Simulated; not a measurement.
# How the lattice of YC takes up heat

YC in the cubic space group Fm3̄m, a = 5.033 Å. The phonons behind the curve were computed with PBEsol by linear response on a 4 × 4 × 4 mesh of wavevectors (a plane-wave cutoff of 1116 eV and 12 × 12 × 12 k-points), at the computed lattice constants.

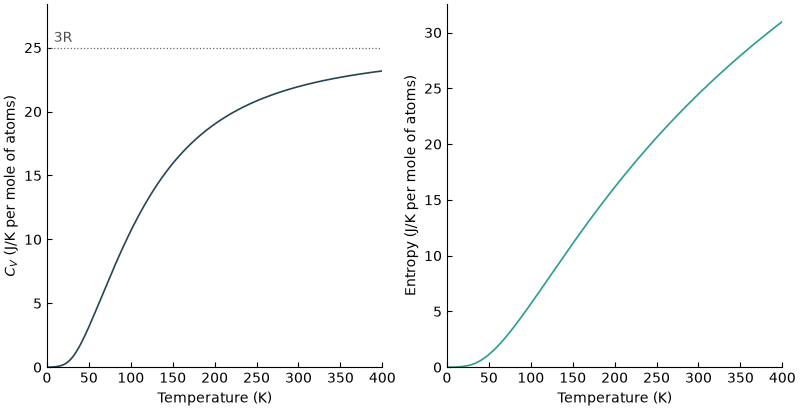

At 300 K the heat capacity is 22.0 J/K per mole of atoms, 88 % of the classical 3R = 24.9. Half of 3R is reached at 115 K and 90 % at 332 K. The highest phonon frequency is 456 cm⁻¹, which corresponds to 656 K: far below that temperature the stiffest modes are hardly excited. The vibrational entropy at 300 K is 24.5 J/K per mole of atoms. All of this is harmonic, at constant volume.

This is a hypothetical crystal: its structure was drawn up for calculations, not measured.

Measured cost: 11 min on 4 threads of Arm Neoverse N1, shared host (DFPT phonons, PBEsol, YC, 2 atoms, k-mesh 12×12×12, cutoff 1115.7 eV, q-mesh 4×4×4).
